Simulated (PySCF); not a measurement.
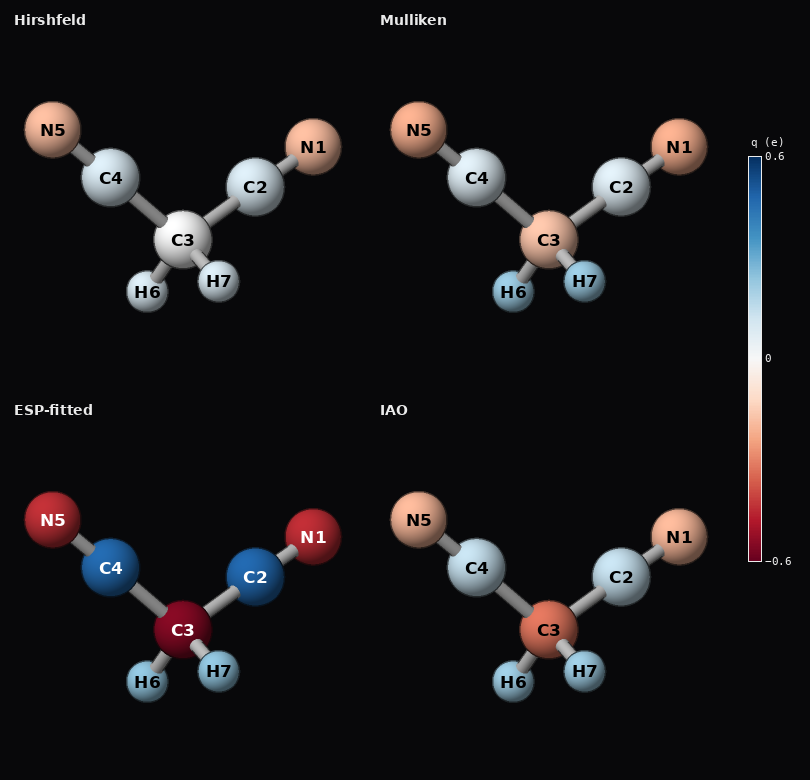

Atomic charges of one calculation by 4 schemes, on one colour scale. Computed geometry: PBE0-D3(BJ)/def2-SVP optimisation. No frequency run is at hand to confirm it as a minimum. Method: PBE0/pcSseg-1 (PySCF 2.14.0).

### Which scheme gives the most polar picture (largest mean size of the charges)?

The ESP-fitted charges are the largest in size here, and the Hirshfeld charges the smallest.

### On which atom do the schemes disagree most?

On C3 (from −0.55 to 0.00 e).

List the charges (e), one line for each set of equivalent atoms.

| atom | Hirshfeld | Mulliken | ESP-fitted | IAO |
| --- | --- | --- | --- | --- |
| N1, N5 | −0.19 | −0.22 | −0.44 | −0.20 |
| C2, C4 | 0.09 | 0.08 | 0.48 | 0.14 |
| C3 | 0.00 | −0.17 | −0.55 | −0.32 |
| H6, H7 | 0.10 | 0.22 | 0.24 | 0.22 |

The PBE0/pcSseg-1 NMR shielding run behind this (7 atoms in its input) took 7.1 s on one thread of Intel Xeon at 2.3 GHz, with a peak memory of 0.45 GiB. The host was shared with other jobs.
